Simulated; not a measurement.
## GeNH6Cl: molecular dynamics (part 1 of 3)

The run: molecular dynamics of GeNH6Cl. Method and program: RKS PBE-D4/def2-mTZVP.

It belongs to a series of runs on one base structure; here: dynamics from the highest image of the converged band.

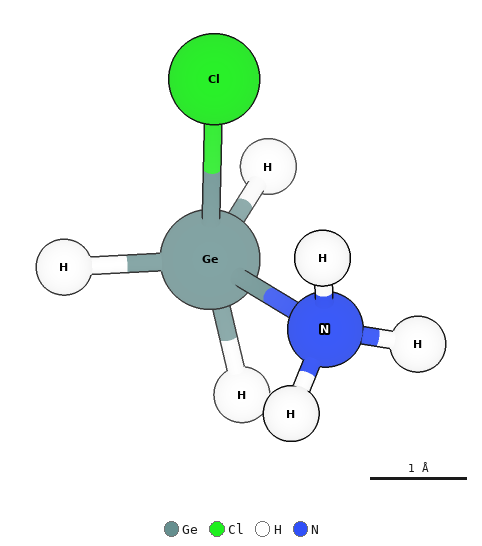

Fig. 1: The starting structure (ball-and-stick view, seen at a tilt). Sticks mark near contacts.

Input file
```yaml
crystal:
  periodic: [false, false, false]
  atoms:
    - { symbol: Ge, position_ang: [-0.194221, 0.142525, -0.028508] }
    - { symbol: Cl, position_ang: [0.35627, 0.640511, 2.361609] }
    - { symbol: H, position_ang: [0.941036, -0.906077, 0.001086] }
    - { symbol: H, position_ang: [0.101459, 1.62297, -0.356379] }
    - { symbol: H, position_ang: [-1.042703, -0.325541, -1.29289] }
    - { symbol: "N", position_ang: [-2.019058, -0.248433, 1.018995] }
    - { symbol: H, position_ang: [-2.272764, -1.241524, 0.972616] }
    - { symbol: H, position_ang: [-2.802687, 0.296194, 0.641565] }
    - { symbol: H, position_ang: [-1.822834, 0.019374, 1.996805] }
basis:
  gaussian: { orbitals: def2-mTZVP }
hamiltonian:
  xc: pbe
  dispersion: d4
md:
  timestep: 0.5
  n_steps: 200
  ensemble: nve
  temperature: 100.0
  initial_velocities: maxwell_boltzmann
  seed: 9841
```

Launched with:
```bash
dft run input.yaml --threads 2 --pin off --max-ram 3072MiB --backend cpu --events-out ev --progress --plain --runs-dir out
```

What the program printed
```
Engine: dft, aarch64-unknown-linux-gnu
Functional definition: PBE
  parameter kappa = 0.804
  parameter beta = 0.06672455060314922
  exchange = pbe_x(kappa = kappa, mu = beta*pi^2/3)
  correlation = pbe_c(beta = beta)
974 factors; their error is unknown
mean field evaluation 1: about -70606.3865 eV, gradient 6.6e1 eV
mean field evaluation 2: about -70588.8781 eV, gradient 1.1e2 eV
mean field evaluation 4: about -70613.6078 eV, gradient 8.7e0 eV
mean field evaluation 8: about -70613.7826 eV, gradient 1.3e-1 eV
mean field evaluation 16: about -70613.7511 eV, gradient 5.1e-5 eV
mean field -70613.75107433 eV, -2595.0074882620 hartree, gradient 5.1e-5 eV, S^2 0.000000; 0 other end points of the search recorded, 0 dependent functions left out
the calculation of the forces begins
reference -70613.75111208 eV, -2595.0074896494 hartree; 31, 31 occupied and 64, 64 virtual orbitals, 974 factors
md step     0: t =     0.00 fs  T =   100.0 K  F+E_penalty+E_count = -70613.91819218 eV  E_kin = 0.090482 eV  conserved = -70613.82771018 eV  (26 SCF iters)
these checks for a lower state are left out or cut short: starts, cluster_reference, orbital_swaps, neighbouring_geometries, increment
974 factors; their error is unknown
mean field -70613.74899958 eV, -2595.0074120164 hartree, gradient 1.2e-5 eV, S^2 0.000000; 0 other end points of the search recorded, 0 dependent functions left out
the calculation of the forces begins
reference -70613.74903734 eV, -2595.0074134039 hartree; 31, 31 occupied and 64, 64 virtual orbitals, 974 factors
md step     1: t =     0.50 fs  T =    97.8 K  F+E_penalty+E_count = -70613.91617050 eV  E_kin = 0.088500 eV  conserved = -70613.82767081 eV  (30 SCF iters)
[... from here on the SCF iterations and repeated set-up lines of each step are left out, up to the last step ...]
md step     2: t =     1.00 fs  T =    91.8 K  F+E_penalty+E_count = -70613.91058100 eV  E_kin = 0.083021 eV  conserved = -70613.82756034 eV  (30 SCF iters)
md step     3: t =     1.50 fs  T =    83.7 K  F+E_penalty+E_count = -70613.90315654 eV  E_kin = 0.075737 eV  conserved = -70613.82741955 eV  (30 SCF iters)
md step     4: t =     2.00 fs  T =    76.0 K  F+E_penalty+E_count = -70613.89609376 eV  E_kin = 0.068790 eV  conserved = -70613.82730335 eV  (30 SCF iters)
md step     5: t =     2.50 fs  T =    70.7 K  F+E_penalty+E_count = -70613.89120157 eV  E_kin = 0.063945 eV  conserved = -70613.82725701 eV  (23 SCF iters)
md step     6: t =     3.00 fs  T =    68.4 K  F+E_penalty+E_count = -70613.88920436 eV  E_kin = 0.061910 eV  conserved = -70613.82729453 eV  (23 SCF iters)
md step     7: t =     3.50 fs  T =    68.7 K  F+E_penalty+E_count = -70613.88952595 eV  E_kin = 0.062134 eV  conserved = -70613.82739240 eV  (30 SCF iters)
md step     8: t =     4.00 fs  T =    69.8 K  F+E_penalty+E_count = -70613.89064880 eV  E_kin = 0.063146 eV  conserved = -70613.82750240 eV  (30 SCF iters)
md step     9: t =     4.50 fs  T =    69.9 K  F+E_penalty+E_count = -70613.89085613 eV  E_kin = 0.063281 eV  conserved = -70613.82757519 eV  (30 SCF iters)
md step    10: t =     5.00 fs  T =    67.9 K  F+E_penalty+E_count = -70613.88899832 eV  E_kin = 0.061417 eV  conserved = -70613.82758154 eV  (30 SCF iters)
md step    11: t =     5.50 fs  T =    63.5 K  F+E_penalty+E_count = -70613.88495539 eV  E_kin = 0.057434 eV  conserved = -70613.82752186 eV  (30 SCF iters)
md step    12: t =     6.00 fs  T =    57.7 K  F+E_penalty+E_count = -70613.87963885 eV  E_kin = 0.052215 eV  conserved = -70613.82742336 eV  (30 SCF iters)
md step    13: t =     6.50 fs  T =    52.2 K  F+E_penalty+E_count = -70613.87457288 eV  E_kin = 0.047245 eV  conserved = -70613.82732760 eV  (30 SCF iters)
md step    14: t =     7.00 fs  T =    48.6 K  F+E_penalty+E_count = -70613.87124711 eV  E_kin = 0.043973 eV  conserved = -70613.82727374 eV  (23 SCF iters)
md step    15: t =     7.50 fs  T =    47.8 K  F+E_penalty+E_count = -70613.87050393 eV  E_kin = 0.043221 eV  conserved = -70613.82728332 eV  (22 SCF iters)
md step    16: t =     8.00 fs  T =    49.6 K  F+E_penalty+E_count = -70613.87219844 eV  E_kin = 0.044846 eV  conserved = -70613.82735268 eV  (22 SCF iters)
md step    17: t =     8.50 fs  T =    52.8 K  F+E_penalty+E_count = -70613.87525202 eV  E_kin = 0.047797 eV  conserved = -70613.82745550 eV  (30 SCF iters)
md step    18: t =     9.00 fs  T =    55.8 K  F+E_penalty+E_count = -70613.87806127 eV  E_kin = 0.050507 eV  conserved = -70613.82755379 eV  (27 SCF iters)
md step    19: t =     9.50 fs  T =    56.9 K  F+E_penalty+E_count = -70613.87909471 eV  E_kin = 0.051483 eV  conserved = -70613.82761138 eV  (30 SCF iters)
md step    20: t =    10.00 fs  T =    55.1 K  F+E_penalty+E_count = -70613.87746352 eV  E_kin = 0.049858 eV  conserved = -70613.82760550 eV  (30 SCF iters)
md step    21: t =    10.50 fs  T =    50.6 K  F+E_penalty+E_count = -70613.87327920 eV  E_kin = 0.045745 eV  conserved = -70613.82753430 eV  (30 SCF iters)
md step    22: t =    11.00 fs  T =    44.5 K  F+E_penalty+E_count = -70613.86767626 eV  E_kin = 0.040257 eV  conserved = -70613.82741949 eV  (30 SCF iters)
md step    23: t =    11.50 fs  T =    38.9 K  F+E_penalty+E_count = -70613.86246363 eV  E_kin = 0.035162 eV  conserved = -70613.82730161 eV  (30 SCF iters)
md step    24: t =    12.00 fs  T =    35.7 K  F+E_penalty+E_count = -70613.85948497 eV  E_kin = 0.032258 eV  conserved = -70613.82722691 eV  (30 SCF iters)
md step    25: t =    12.50 fs  T =    36.1 K  F+E_penalty+E_count = -70613.85990124 eV  E_kin = 0.032674 eV  conserved = -70613.82722766 eV  (22 SCF iters)
md step    26: t =    13.00 fs  T =    40.2 K  F+E_penalty+E_count = -70613.86369753 eV  E_kin = 0.036392 eV  conserved = -70613.82730552 eV  (22 SCF iters)
md step    27: t =    13.50 fs  T =    46.7 K  F+E_penalty+E_count = -70613.86966403 eV  E_kin = 0.042236 eV  conserved = -70613.82742843 eV  (30 SCF iters)
md step    28: t =    14.00 fs  T =    53.4 K  F+E_penalty+E_count = -70613.87589233 eV  E_kin = 0.048347 eV  conserved = -70613.82754512 eV  (30 SCF iters)
md step    29: t =    14.50 fs  T =    58.5 K  F+E_penalty+E_count = -70613.88056478 eV  E_kin = 0.052955 eV  conserved = -70613.82760948 eV  (30 SCF iters)
md step    30: t =    15.00 fs  T =    60.9 K  F+E_penalty+E_count = -70613.88266698 eV  E_kin = 0.055066 eV  conserved = -70613.82760126 eV  (30 SCF iters)
md step    31: t =    15.50 fs  T =    60.5 K  F+E_penalty+E_count = -70613.88230614 eV  E_kin = 0.054773 eV  conserved = -70613.82753273 eV  (30 SCF iters)
md step    32: t =    16.00 fs  T =    58.7 K  F+E_penalty+E_count = -70613.88052845 eV  E_kin = 0.053088 eV  conserved = -70613.82743997 eV  (30 SCF iters)
md step    33: t =    16.50 fs  T =    56.8 K  F+E_penalty+E_count = -70613.87876591 eV  E_kin = 0.051401 eV  conserved = -70613.82736446 eV  (30 SCF iters)
md step    34: t =    17.00 fs  T =    56.2 K  F+E_penalty+E_count = -70613.87819360 eV  E_kin = 0.050859 eV  conserved = -70613.82733486 eV  (22 SCF iters)
md step    35: t =    17.50 fs  T =    57.4 K  F+E_penalty+E_count = -70613.87927892 eV  E_kin = 0.051922 eV  conserved = -70613.82735732 eV  (22 SCF iters)
md step    36: t =    18.00 fs  T =    60.0 K  F+E_penalty+E_count = -70613.88167634 eV  E_kin = 0.054259 eV  conserved = -70613.82741735 eV  (30 SCF iters)
md step    37: t =    18.50 fs  T =    62.9 K  F+E_penalty+E_count = -70613.88444667 eV  E_kin = 0.056957 eV  conserved = -70613.82748922 eV  (30 SCF iters)
md step    38: t =    19.00 fs  T =    65.1 K  F+E_penalty+E_count = -70613.88645978 eV  E_kin = 0.058913 eV  conserved = -70613.82754641 eV  (27 SCF iters)
md step    39: t =    19.50 fs  T =    65.5 K  F+E_penalty+E_count = -70613.88681714 eV  E_kin = 0.059248 eV  conserved = -70613.82756908 eV  (30 SCF iters)
md step    40: t =    20.00 fs  T =    63.7 K  F+E_penalty+E_count = -70613.88517277 eV  E_kin = 0.057625 eV  conserved = -70613.82754760 eV  (30 SCF iters)
md step    41: t =    20.50 fs  T =    60.1 K  F+E_penalty+E_count = -70613.88188390 eV  E_kin = 0.054398 eV  conserved = -70613.82748549 eV  (30 SCF iters)
md step    42: t =    21.00 fs  T =    55.9 K  F+E_penalty+E_count = -70613.87794667 eV  E_kin = 0.050546 eV  conserved = -70613.82740089 eV  (30 SCF iters)
md step    43: t =    21.50 fs  T =    52.4 K  F+E_penalty+E_count = -70613.87469883 eV  E_kin = 0.047374 eV  conserved = -70613.82732437 eV  (30 SCF iters)
md step    44: t =    22.00 fs  T =    50.9 K  F+E_penalty+E_count = -70613.87333518 eV  E_kin = 0.046046 eV  conserved = -70613.82728942 eV  (30 SCF iters)
md step    45: t =    22.50 fs  T =    52.0 K  F+E_penalty+E_count = -70613.87439108 eV  E_kin = 0.047075 eV  conserved = -70613.82731658 eV  (30 SCF iters)
md step    46: t =    23.00 fs  T =    55.3 K  F+E_penalty+E_count = -70613.87743605 eV  E_kin = 0.050037 eV  conserved = -70613.82739938 eV  (30 SCF iters)
md step    47: t =    23.50 fs  T =    59.3 K  F+E_penalty+E_count = -70613.88118369 eV  E_kin = 0.053681 eV  conserved = -70613.82750318 eV  (30 SCF iters)
md step    48: t =    24.00 fs  T =    62.4 K  F+E_penalty+E_count = -70613.88402724 eV  E_kin = 0.056446 eV  conserved = -70613.82758106 eV  (30 SCF iters)
md step    49: t =    24.50 fs  T =    63.2 K  F+E_penalty+E_count = -70613.88475782 eV  E_kin = 0.057159 eV  conserved = -70613.82759839 eV  (30 SCF iters)
md step    50: t =    25.00 fs  T =    61.4 K  F+E_penalty+E_count = -70613.88309470 eV  E_kin = 0.055544 eV  conserved = -70613.82755073 eV  (31 SCF iters)
md step    51: t =    25.50 fs  T =    57.8 K  F+E_penalty+E_count = -70613.87975681 eV  E_kin = 0.052292 eV  conserved = -70613.82746442 eV  (31 SCF iters)
md step    52: t =    26.00 fs  T =    53.8 K  F+E_penalty+E_count = -70613.87606665 eV  E_kin = 0.048687 eV  conserved = -70613.82738008 eV  (30 SCF iters)
md step    53: t =    26.50 fs  T =    50.8 K  F+E_penalty+E_count = -70613.87333018 eV  E_kin = 0.045999 eV  conserved = -70613.82733100 eV  (30 SCF iters)
md step    54: t =    27.00 fs  T =    49.7 K  F+E_penalty+E_count = -70613.87231965 eV  E_kin = 0.044990 eV  conserved = -70613.82732934 eV  (30 SCF iters)
md step    55: t =    27.50 fs  T =    50.5 K  F+E_penalty+E_count = -70613.87307398 eV  E_kin = 0.045708 eV  conserved = -70613.82736597 eV  (30 SCF iters)
md step    56: t =    28.00 fs  T =    52.6 K  F+E_penalty+E_count = -70613.87502716 eV  E_kin = 0.047607 eV  conserved = -70613.82742036 eV  (27 SCF iters)
md step    57: t =    28.50 fs  T =    55.1 K  F+E_penalty+E_count = -70613.87732288 eV  E_kin = 0.049851 eV  conserved = -70613.82747166 eV  (30 SCF iters)
md step    58: t =    29.00 fs  T =    57.1 K  F+E_penalty+E_count = -70613.87914773 eV  E_kin = 0.051643 eV  conserved = -70613.82750454 eV  (30 SCF iters)
md step    59: t =    29.50 fs  T =    58.0 K  F+E_penalty+E_count = -70613.87998200 eV  E_kin = 0.052471 eV  conserved = -70613.82751067 eV  (30 SCF iters)
md step    60: t =    30.00 fs  T =    57.7 K  F+E_penalty+E_count = -70613.87973750 eV  E_kin = 0.052249 eV  conserved = -70613.82748858 eV  (30 SCF iters)
md step    61: t =    30.50 fs  T =    56.7 K  F+E_penalty+E_count = -70613.87877880 eV  E_kin = 0.051334 eV  conserved = -70613.82744459 eV  (30 SCF iters)
md step    62: t =    31.00 fs  T =    55.7 K  F+E_penalty+E_count = -70613.87781357 eV  E_kin = 0.050420 eV  conserved = -70613.82739401 eV  (30 SCF iters)
md step    63: t =    31.50 fs  T =    55.6 K  F+E_penalty+E_count = -70613.87764067 eV  E_kin = 0.050281 eV  conserved = -70613.82735936 eV  (30 SCF iters)
md step    64: t =    32.00 fs  T =    56.8 K  F+E_penalty+E_count = -70613.87879760 eV  E_kin = 0.051436 eV  conserved = -70613.82736147 eV  (29 SCF iters)
md step    65: t =    32.50 fs  T =    59.5 K  F+E_penalty+E_count = -70613.88124602 eV  E_kin = 0.053839 eV  conserved = -70613.82740665 eV  (30 SCF iters)
md step    66: t =    33.00 fs  T =    62.8 K  F+E_penalty+E_count = -70613.88428723 eV  E_kin = 0.056809 eV  conserved = -70613.82747825 eV  (29 SCF iters)
md step    67: t =    33.50 fs  T =    65.5 K  F+E_penalty+E_count = -70613.88682452 eV  E_kin = 0.059282 eV  conserved = -70613.82754204 eV  (30 SCF iters)
md step    68: t =    34.00 fs  T =    66.7 K  F+E_penalty+E_count = -70613.88788436 eV  E_kin = 0.060319 eV  conserved = -70613.82756510 eV  (30 SCF iters)
md step    69: t =    34.50 fs  T =    65.8 K  F+E_penalty+E_count = -70613.88711250 eV  E_kin = 0.059576 eV  conserved = -70613.82753619 eV  (29 SCF iters)
md step    70: t =    35.00 fs  T =    63.5 K  F+E_penalty+E_count = -70613.88494373 eV  E_kin = 0.057471 eV  conserved = -70613.82747247 eV  (29 SCF iters)
md step    71: t =    35.50 fs  T =    60.7 K  F+E_penalty+E_count = -70613.88234550 eV  E_kin = 0.054938 eV  conserved = -70613.82740772 eV  (29 SCF iters)
md step    72: t =    36.00 fs  T =    58.5 K  F+E_penalty+E_count = -70613.88030991 eV  E_kin = 0.052939 eV  conserved = -70613.82737106 eV  (30 SCF iters)
md step    73: t =    36.50 fs  T =    57.5 K  F+E_penalty+E_count = -70613.87940838 eV  E_kin = 0.052036 eV  conserved = -70613.82737200 eV  (31 SCF iters)
md step    74: t =    37.00 fs  T =    57.7 K  F+E_penalty+E_count = -70613.87963600 eV  E_kin = 0.052236 eV  conserved = -70613.82740046 eV  (32 SCF iters)
md step    75: t =    37.50 fs  T =    58.7 K  F+E_penalty+E_count = -70613.88055400 eV  E_kin = 0.053116 eV  conserved = -70613.82743778 eV  (27 SCF iters)
md step    76: t =    38.00 fs  T =    59.8 K  F+E_penalty+E_count = -70613.88157171 eV  E_kin = 0.054103 eV  conserved = -70613.82746862 eV  (30 SCF iters)
md step    77: t =    38.50 fs  T =    60.5 K  F+E_penalty+E_count = -70613.88219184 eV  E_kin = 0.054706 eV  conserved = -70613.82748549 eV  (31 SCF iters)
md step    78: t =    39.00 fs  T =    60.4 K  F+E_penalty+E_count = -70613.88213932 eV  E_kin = 0.054652 eV  conserved = -70613.82748718 eV  (30 SCF iters)
md step    79: t =    39.50 fs  T =    59.6 K  F+E_penalty+E_count = -70613.88139077 eV  E_kin = 0.053916 eV  conserved = -70613.82747497 eV  (30 SCF iters)
md step    80: t =    40.00 fs  T =    58.2 K  F+E_penalty+E_count = -70613.88015568 eV  E_kin = 0.052705 eV  conserved = -70613.82745113 eV  (30 SCF iters)
md step    81: t =    40.50 fs  T =    56.8 K  F+E_penalty+E_count = -70613.87883158 eV  E_kin = 0.051411 eV  conserved = -70613.82742081 eV  (31 SCF iters)
md step    82: t =    41.00 fs  T =    55.8 K  F+E_penalty+E_count = -70613.87791108 eV  E_kin = 0.050517 eV  conserved = -70613.82739412 eV  (30 SCF iters)
md step    83: t =    41.50 fs  T =    55.7 K  F+E_penalty+E_count = -70613.87781654 eV  E_kin = 0.050432 eV  conserved = -70613.82738459 eV  (30 SCF iters)
md step    84: t =    42.00 fs  T =    56.7 K  F+E_penalty+E_count = -70613.87869463 eV  E_kin = 0.051293 eV  conserved = -70613.82740140 eV  (30 SCF iters)
md step    85: t =    42.50 fs  T =    58.4 K  F+E_penalty+E_count = -70613.88028588 eV  E_kin = 0.052846 eV  conserved = -70613.82744032 eV  (30 SCF iters)
md step    86: t =    43.00 fs  T =    60.3 K  F+E_penalty+E_count = -70613.88200035 eV  E_kin = 0.054519 eV  conserved = -70613.82748162 eV  (30 SCF iters)
md step    87: t =    43.50 fs  T =    61.6 K  F+E_penalty+E_count = -70613.88322140 eV  E_kin = 0.055721 eV  conserved = -70613.82750008 eV  (30 SCF iters)
md step    88: t =    44.00 fs  T =    62.1 K  F+E_penalty+E_count = -70613.88367900 eV  E_kin = 0.056196 eV  conserved = -70613.82748323 eV  (30 SCF iters)
md step    89: t =    44.50 fs  T =    62.1 K  F+E_penalty+E_count = -70613.88363195 eV  E_kin = 0.056190 eV  conserved = -70613.82744156 eV  (30 SCF iters)
md step    90: t =    45.00 fs  T =    62.2 K  F+E_penalty+E_count = -70613.88370885 eV  E_kin = 0.056307 eV  conserved = -70613.82740199 eV  (30 SCF iters)
```

The PBE-D4/def2-mTZVP dynamics run behind this (9 atoms in its input) took 5.4 min of wall time on 2 threads of Arm Neoverse V2, with a peak memory of 0.12 GiB. The host was shared with other jobs. The program was a development build.
